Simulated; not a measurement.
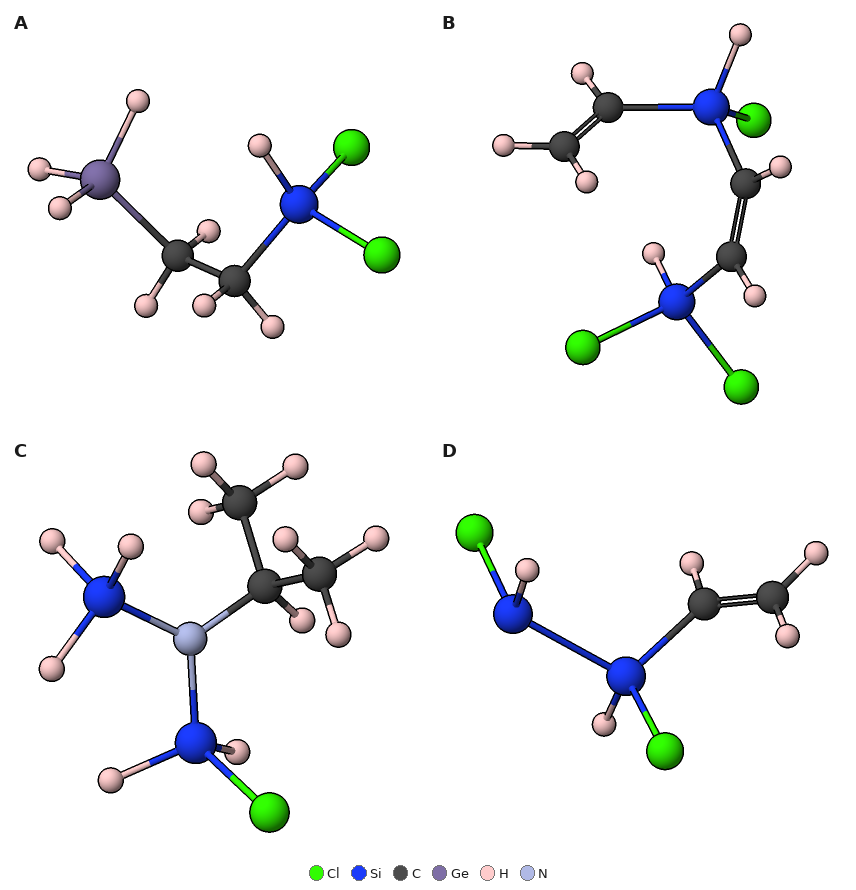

Source: calculation with the program.

### Which panel belongs to which SMILES?
(1) Cl[SiH](Cl)C[CH2][GeH3]
(2) C=C[Si@H](Cl)/C=C\[SiH](Cl)Cl
(3) C=C[Si@@H](Cl)[SiH]Cl
(4) CC(C)N([SiH3])[SiH2]Cl

A is (1), B is (2), C is (4), D is (3).

Cost: 4 timed runs behind this (inputs of 11 to 19 atoms) took 18 to 38 s of wall time each, on one NVIDIA H100 GPU, with 2 to 3 threads (processor not recorded). Some GPUs were shared, and the program was a development build.
